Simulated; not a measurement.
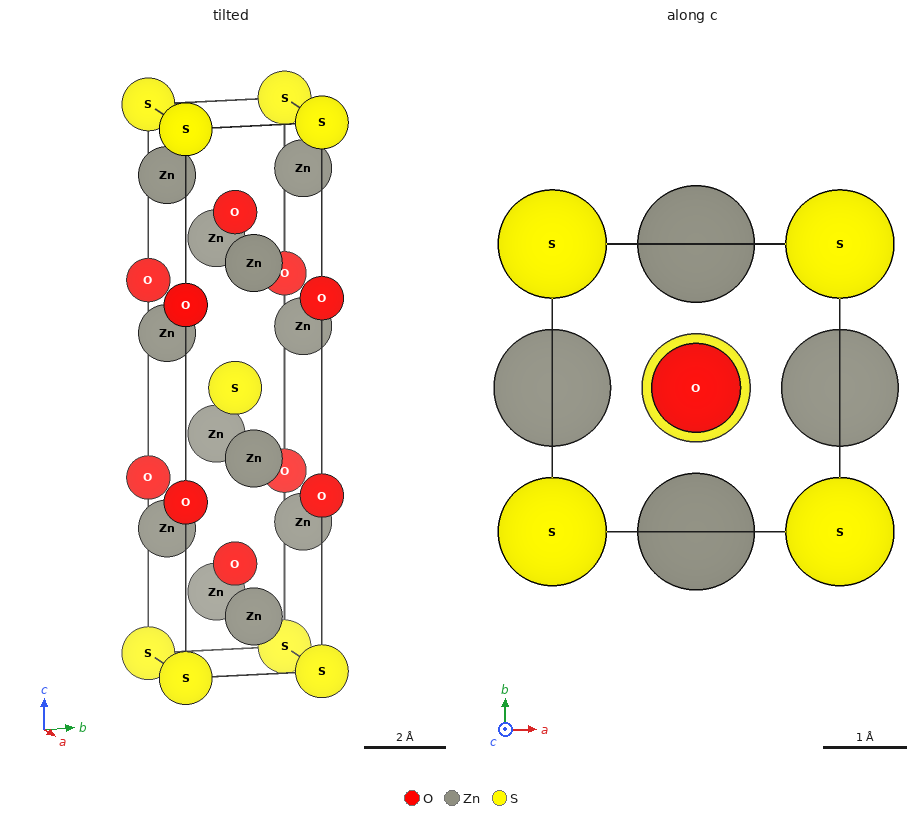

This spheres-only model is shown slightly off an axis and along the c axis. Thin lines show the conventional unit cell, with boundary atoms drawn in all their periodic places.

Zn3SO2, space group I-4m2 (No. 119), a = 3.489 Å, b = 3.489 Å, c = 13.793 Å, α = 90.00°, β = 90.00°, γ = 90.00°. The structure was taken from a structure type filled with these elements by a generator (whether the compound takes this form wasn't checked). Earlier steps of the study may have refined or changed the cell and positions. The program was used for an electronic-structure calculation on it.

This one geometry was computed with an electronic-structure code (DFT, plane waves, PAW) at four levels of theory: r2SCAN, HSE06, PBE and PBE0. It was relaxed beforehand with r2SCAN.

Q: Which level gives the highest pressure at this volume, and what does that say about its equilibrium volume?

A: Highest: PBE (4.4 GPa), which points to the largest equilibrium volume. Lowest, with the smallest volume: r2SCAN (0.0 GPa). Levels within 0.5 GPa of each other can't be told apart.

Q: How does the band gap change with the level of theory?

A: PBE: a gap of 0.56 eV, indirect; r2SCAN: a gap of 0.98 eV, indirect; HSE06: a gap of 1.75 eV, indirect; PBE0: a gap of 2.42 eV, indirect.

Q: Collect the results in a table.

A:
| level | cutoff (eV) | k-mesh of the run's cell | gap (eV) | pressure (GPa) |
| --- | --- | --- | --- | --- |
| r2SCAN | 500 | 10×10×10 | 0.98 | 0.0 |
| HSE06 | 420 | 6×6×6 | 1.75 | 1.7 |
| PBE | 420 | 10×10×10 | 0.56 | 4.4 |
| PBE0 | 420 | 6×6×6 | 2.42 | 1.4 |

Gaps are taken on the k-mesh, the band path or extra points of each run.

Wall-clock times with 6 atoms in the input: PBE band structure, 26 s; r2SCAN single point, 42 s; HSE06 single point, 8 min; PBE0 single point, 9 min. They ran on 4 threads of Arm Neoverse N1. Launch command: `dft run input.yaml --threads 4 --pin off --max-ram 5529MiB --backend cpu --events-out ev --progress --plain --runs-dir out`. The times give a sense of scale, and aren't a controlled comparison. The hosts were shared, so the times are rough. The program was a development build.
